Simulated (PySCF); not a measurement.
## Run report: C3H4O3, excited-state calculation

C3H4O3 (ethylene carbonate), computed with TDDFT CAM-B3LYP/def2-SVPD, vertical, gas phase, core orbitals frozen in the response (PySCF 2.14.0).

The geometry comes from this level: PBE0-D3(BJ)/def2-SVP.

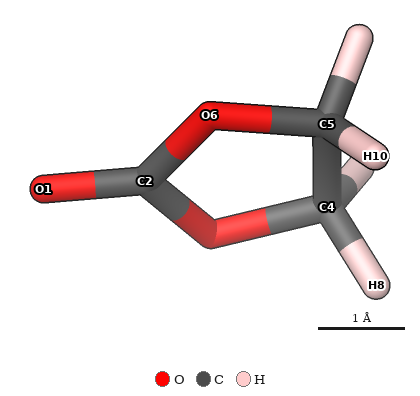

*The structure (stick view, seen at a tilt; atoms are numbered from 1 in the order of the input).*

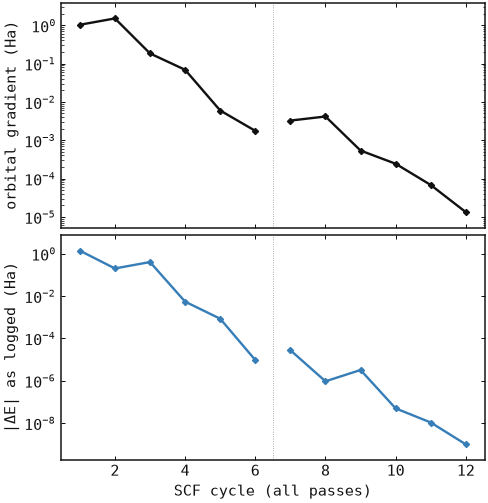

*Convergence of the self-consistent field: orbital gradient and size of the energy change against the SCF cycle. The dotted line marks the change from a coarse to the final integration grid.*

The first 6 cycles use a coarse grid, the final grid takes over at cycle 7, and the field converges after 12 cycles in all.

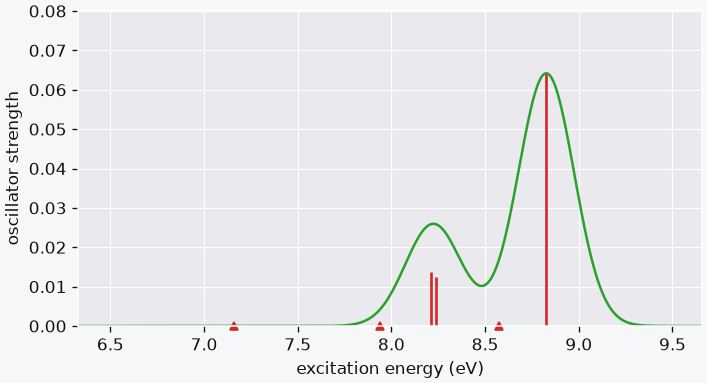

*Computed excitations as sticks (degenerate states added up, dark ones marked on the axis), with a Gaussian envelope of 0.35 eV full width at half maximum, scaled to the tallest.*

Of the 6 states the lowest lies at 7.16 eV (f = 0.000); the strongest line is at 8.83 eV, or 140 nm (f = 0.064).

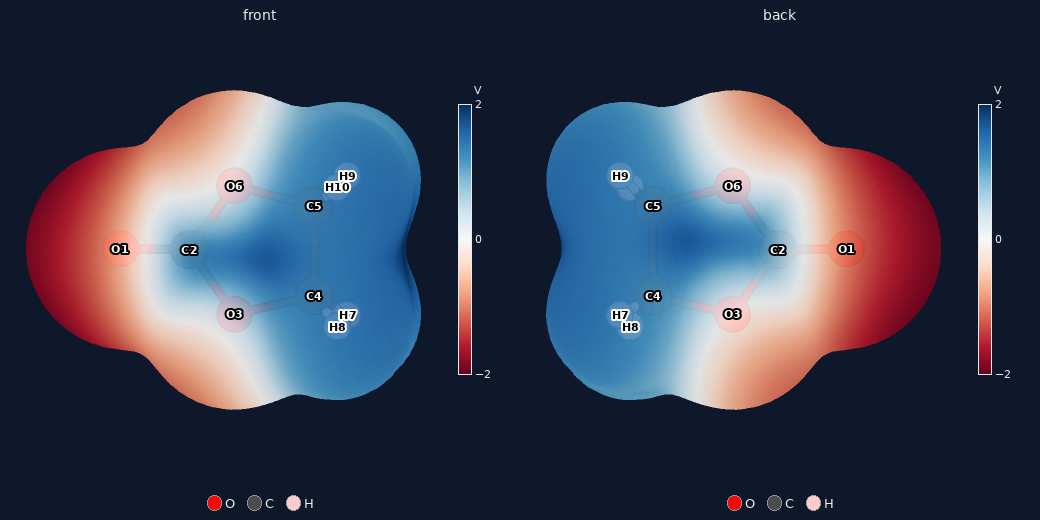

*The electrostatic potential painted on the density surface at 0.002 e/bohr³, seen face on and from behind; the colour scale runs from red (negative) to blue (positive).*

Its dipole moment is 5.60 D.

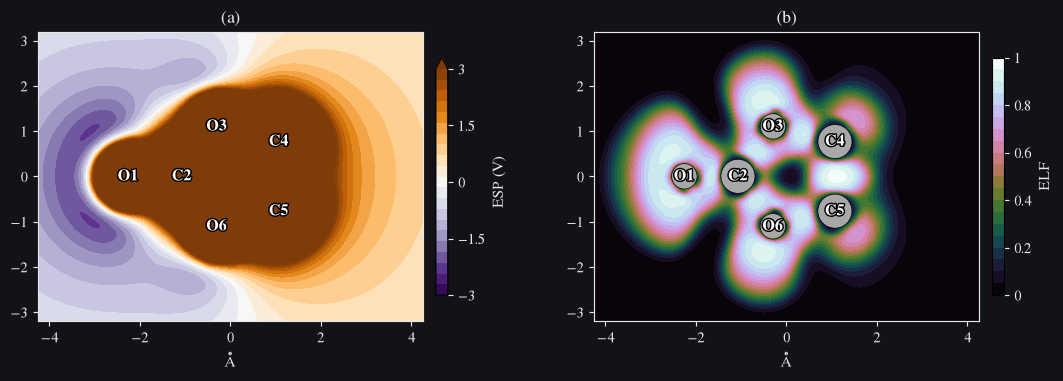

*(a) electrostatic potential; (b) ELF on the plane of atoms C4, C5 and O6. Grey discs, where drawn, cover atomic cores.*

The section cuts through O and C sites. C–O (1.18 Å): the ELF peaks at about 0.90 between the atoms; a multiple bond by its length, whose ELF region spreads away from the axis. C–C (1.54 Å): the ELF peaks at about 0.95 between the atoms (a shared electron pair).

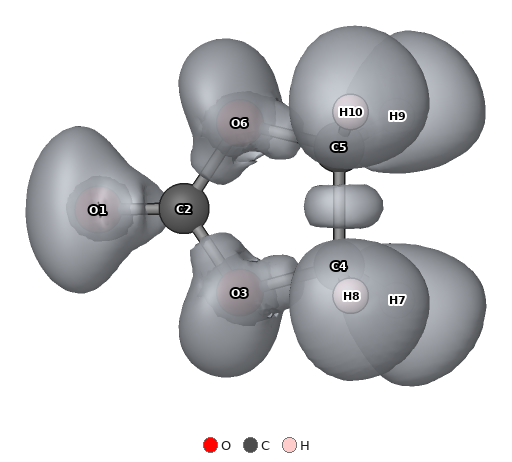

*Isosurface of the ELF at 0.75 (grey), seen at a tilt. Core shells and regions of very low density are left out.*

Values along some short contacts: C–O (1.18 Å): the ELF peaks at about 0.90 between the atoms (a multiple bond by its length, whose ELF region spreads away from the axis). C–C (1.54 Å): the ELF peaks at about 0.95 between the atoms, which marks localised, shared-pair bonding.

These pictures come from the run below.

### The input
```
{"job": {"kind": "uv", "xc": "CAM-B3LYP", "basis": "def2-SVPD", "dynamic": true, "nstates": 6, "ntriplets": 0}, "charge": 0, "multiplicity": 1}
O      2.549977     0.517005    -0.734376
C      1.432829     0.288550    -0.412885
O      0.897911    -0.943092    -0.293688
C     -0.453365    -0.877646     0.106722
C     -0.724027     0.631191     0.233240
O      0.509759     1.223111    -0.110902
H     -0.577614    -1.417156     1.057594
H     -1.081574    -1.362269    -0.655647
H     -0.998929     0.934601     1.254453
H     -1.502683     0.985440    -0.458922
```

The first line tells a small driver script what to run in PySCF; the rest is the geometry in Å.

Run as:
```bash
OMP_NUM_THREADS=1 python <driver script> task.json out
```

### Output
```
coarse grid: 9000 points
cycle   1  E = -341.7592280246  dE =  1.365e+00  |g| = 1.029e+00  |ddm| = 4.479e+00
cycle   2  E = -341.5623353969  dE =  1.969e-01  |g| = 1.506e+00  |ddm| = 2.725e+00
cycle   3  E = -341.9571386562  dE = -3.948e-01  |g| = 1.837e-01  |ddm| = 1.572e+00
cycle   4  E = -341.9624690028  dE = -5.330e-03  |g| = 6.879e-02  |ddm| = 2.339e-01
cycle   5  E = -341.9632996771  dE = -8.307e-04  |g| = 5.959e-03  |ddm| = 6.520e-02
cycle   6  E = -341.9633090104  dE = -9.333e-06  |g| = 1.756e-03  |ddm| = 1.039e-02
final grid: 88736 points
cycle   7  E = -342.0408768703  dE = -2.711e-05  |g| = 3.253e-03  |ddm| = 5.608e-02
cycle   8  E = -342.0408759476  dE =  9.227e-07  |g| = 4.159e-03  |ddm| = 1.006e-02
cycle   9  E = -342.0408791003  dE = -3.153e-06  |g| = 5.367e-04  |ddm| = 4.117e-03
cycle  10  E = -342.0408791487  dE = -4.837e-08  |g| = 2.429e-04  |ddm| = 7.173e-04
cycle  11  E = -342.0408791592  dE = -1.045e-08  |g| = 6.781e-05  |ddm| = 3.213e-04
cycle  12  E = -342.0408791601  dE = -9.682e-10  |g| = 1.326e-05  |ddm| = 8.154e-05
converged SCF energy = -342.0408791601

Static polarisability (au): isotropic 44.031, principal 34.453 42.049 55.591

Singlet excitations
state   eV       nm        f      main configurations
  1   7.1625    173.1   0.00000   H->L+3 0.60, H->L+4 0.37
  2   7.9396    156.2   0.00000   H-1->L 0.82, H-1->L+1 0.11
  3   8.2120    151.0   0.01370   H->L 0.67, H->L+1 0.29
  4   8.2366    150.5   0.01233   H-2->L 0.71, H-2->L+1 0.23
  5   8.5719    144.6   0.00000   H-1->L+1 0.80, H-1->L 0.13
  6   8.8264    140.5   0.06419   H-1->L+3 0.81, H-1->L+4 0.14
```

### Results in brief

```json
{"quantity": "outcome", "value": "converged"}
{"quantity": "total energy", "value": "−342.040879 hartree"}
{"quantity": "HOMO", "value": "−10.33 eV"}
{"quantity": "LUMO", "value": "0.78 eV"}
{"quantity": "dipole moment", "value": "5.60 D"}
{"quantity": "mean polarisability", "value": "44.03 a.u."}
{"quantity": "lowest excitation", "value": "7.16 eV"}
{"quantity": "hardware", "value": "1 CPU thread, shared host"}
{"quantity": "wall time", "value": "36 s"}
{"quantity": "peak memory", "value": "0.75 GiB"}
```

Hardware used: one thread of Arm Neoverse N1. The machine was shared with other jobs.
